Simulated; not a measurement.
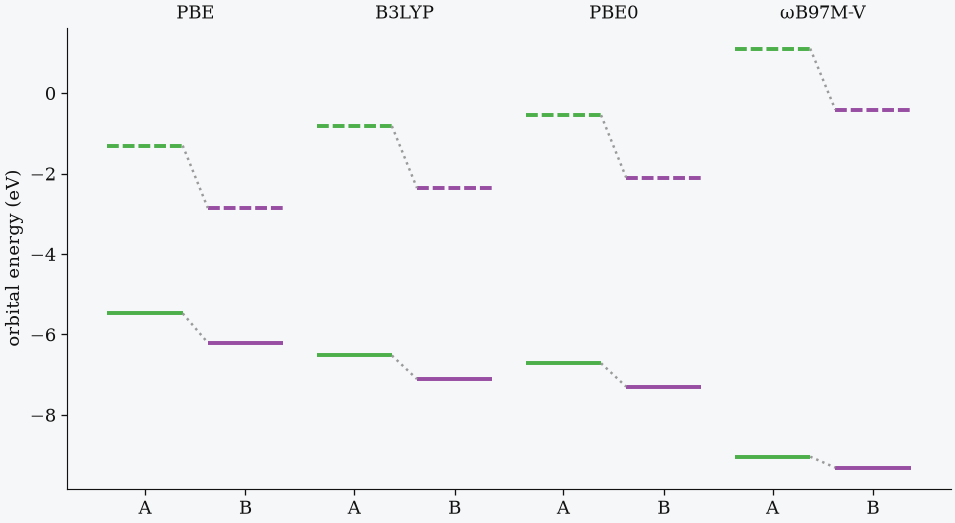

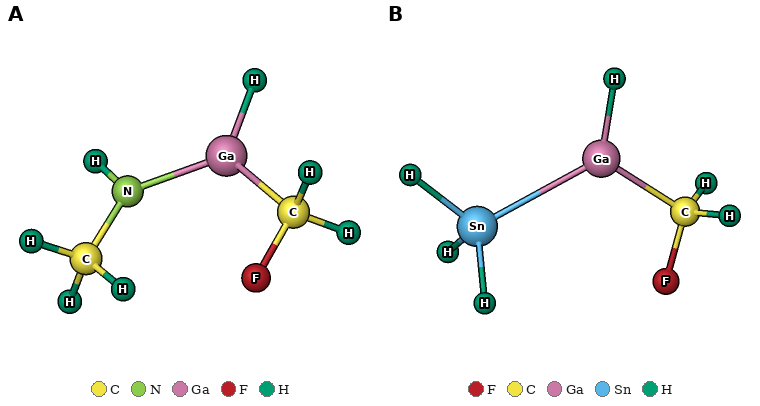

One change: A, C₂H₇FGaN (SMILES C[NH][GaH][CH2]F), becomes B, CH₆FGaSn (SMILES F[CH2][GaH][SnH3]). CH₄N (bound through N) on Ga is replaced by SnH₃. HOMO (solid) and LUMO (dashed) computed in def2-TZVPP at PBE0-D4/def2-TZVP geometries, both minima by their frequencies, gas phase. Empty levels above zero depend strongly on the basis.

> What does the change do to HOMO and LUMO?

PBE: the HOMO falls by 0.73 eV, the LUMO falls by 1.55 eV, and the separation goes from 4.17 to 3.35 eV. B3LYP: the HOMO falls by 0.59 eV, the LUMO falls by 1.54 eV, and the separation goes from 5.71 to 4.75 eV. PBE0: the HOMO falls by 0.58 eV, the LUMO falls by 1.55 eV, and the separation goes from 6.17 to 5.20 eV. ωB97M-V: the HOMO falls by 0.27 eV, the LUMO falls by 1.52 eV, and the separation goes from 10.15 to 8.90 eV.

> Do the functionals agree on the effect?

They agree on the direction for both levels; the HOMO shift lies between −0.73 and −0.27 eV and the LUMO shift between −1.55 and −1.52 eV, while the separations themselves differ by up to 6.0 eV between functionals.

Note: core potentials past krypton; spin-orbit coupling is left out, and with Sn it can shift these values; one conformer of each flexible molecule.
